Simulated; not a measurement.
# Band structure of 2H-WS₂ 3 layers, 2H (AA') in an electric field

2H-WS₂ 3 layers, 2H (AA'), a = 3.156 Å in the plane. Calculated with the PBE functional (a plane-wave cutoff of 420 eV and 18 × 18 × 1 k-points). The field stands at right angles to the layer. Each panel has its zero at its own valence-band top.

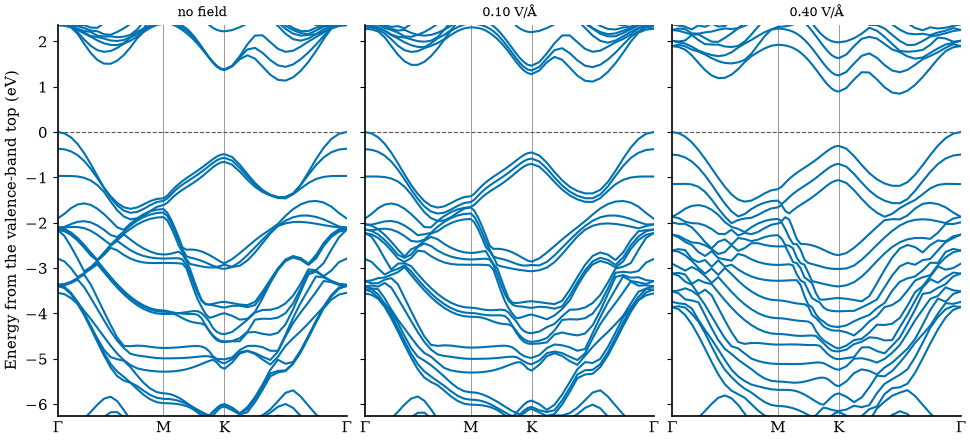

| field | gap on the path (eV) | smallest vertical gap (eV) | valence top | conduction bottom |
| --- | --- | --- | --- | --- |
| no field | 1.13 | 1.85 | Γ | between K and Γ (about 50 % of the way from K) |
| 0.10 V/Å | 1.11 | 1.73 | Γ | between K and Γ (about 50 % of the way from K) |
| 0.40 V/Å | 0.85 | 1.20 | Γ | between K and Γ (about 50 % of the way from K) |

The gap on this path is largest with no field, 1.13 eV, and smallest with 0.40 V/Å, 0.85 eV. Gaps from PBE tend to fall short of measured ones, often by a third or more. Spin–orbit coupling is left out.

Measured cost of the runs behind these results (PBE-D3(BJ), WS2, 9 atoms, k-mesh 18×18×1, cutoff 420 eV), all on 4 threads of Intel Xeon at 2.50GHz (Skylake/Cascade Lake), shared host:

| run | runs | wall time |
| --- | --- | --- |
| SCF, bands and DOS | 1 | 47 s |
| SCF and bands | 2 | 51 to 52 s each |
